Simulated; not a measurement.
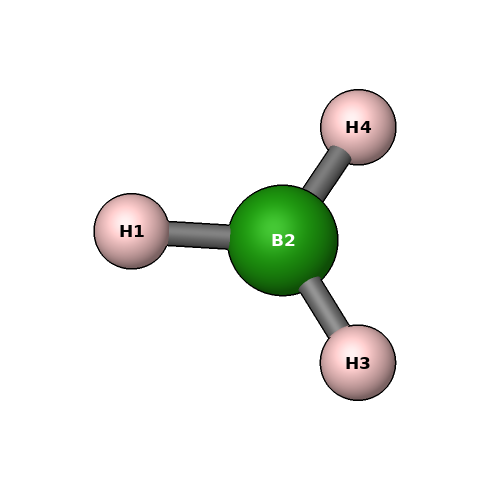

The questions are on Mulliken charges. The computed structure is the end point of a PBE0-D4/def2-TZVP optimisation. Level of theory: RKS PBE0-D4/def2-TZVP.

Give the Mulliken charges atom by atom.

| atom | value (e) |
| --- | --- |
| H1 | 0.03 |
| B2 | −0.08 |
| H3 | 0.03 |
| H4 | 0.03 |

Mulliken values depend strongly on the basis set and can even reverse the polarity of a bond.

Run time: the PBE0-D4/def2-TZVP relaxation behind this (4 atoms in its input) took 1.6 s of wall time on 2 threads (processor not recorded). The program was a development build.
